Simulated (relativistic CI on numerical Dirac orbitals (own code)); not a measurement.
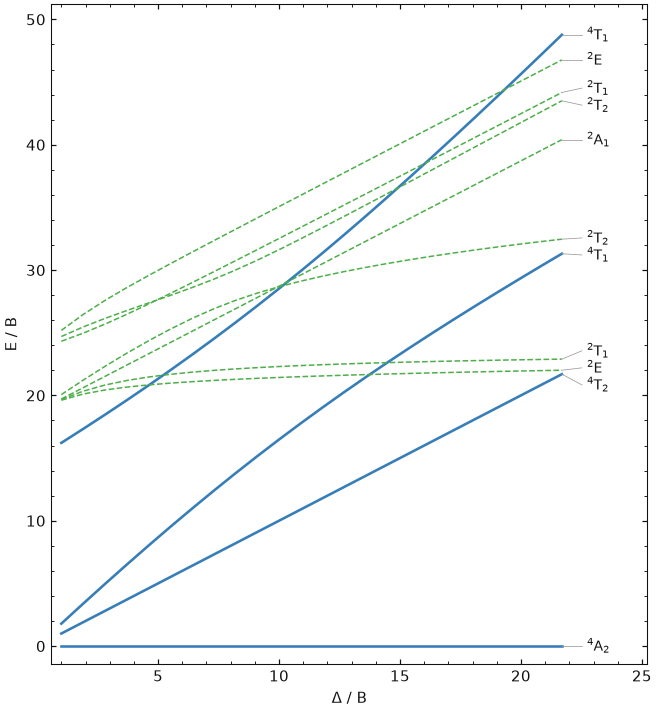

Term energies above the ground term against the cubic field splitting, with B = 520 cm⁻¹, C = 2,550 cm⁻¹. Parametric ligand-field model of a d shell (Racah B and C, crystal field, no spin-orbit coupling), computed by exact diagonalisation. Parity subscripts are left off.

### Which d count and geometry does this diagram belong to?

d⁷ in a tetrahedral field (d³ in an octahedral field gives the same diagram). The ground term is ⁴A₂ over the whole range. At Δ/B = 12.7 the lowest spin-allowed transitions from ⁴A₂ go to ⁴T₂ at 6,600 cm⁻¹ (1520 nm), ⁴T₁ at 10,500 cm⁻¹ (949 nm) and ⁴T₁ at 17,100 cm⁻¹ (586 nm).
